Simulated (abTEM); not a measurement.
# High-resolution microscope picture of CaGa₂ along [100]

CaGa₂ (space group P6/mmm, No. 191), with a = 4.467 Å and c = 3.872 Å. Simulated picture (abTEM, multislice) for a parallel beam of 200 keV electrons through 18 Å of crystal, with a spherical aberration of −15 µm and a 35 mrad aperture. Underfocus counts as positive. On the right, the intensity at the marked columns in five pictures at separate settings of the focus.

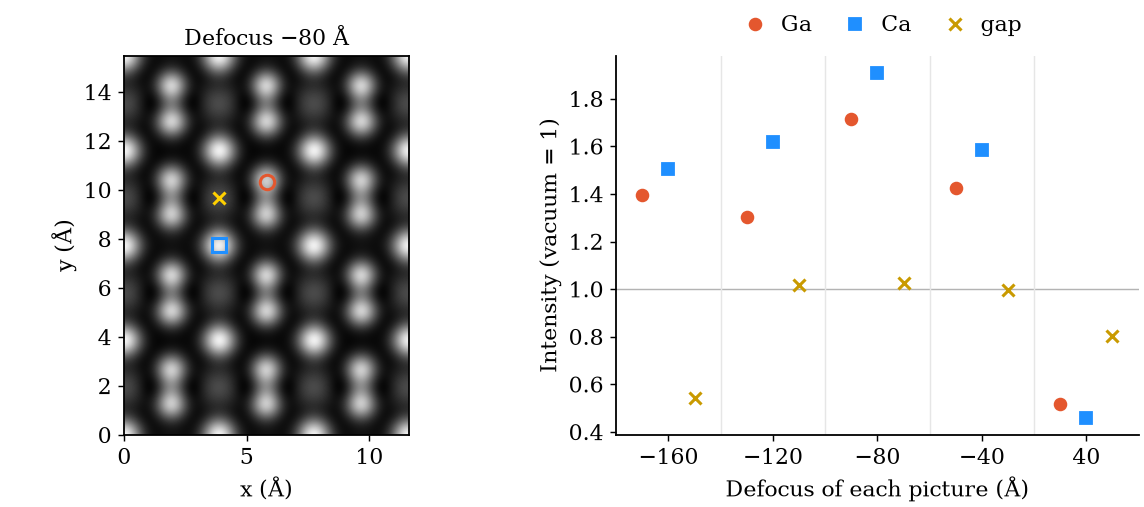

The Ca column is dark at a defocus of 40 Å (0.46 of the vacuum level) and bright at −80 Å (1.91). So a spot's brightness alone doesn't tell whether an atom sits there. In the picture shown, the darkest of these places is the gap between the columns (1.03) and the brightest the Ca column (1.91). Whether CaGa₂ takes this structure at room conditions isn't tested here.

The run (abTEM, HRTEM image, CaGa2) took 6.2 s on 1 thread of Arm Neoverse V1, shared host.
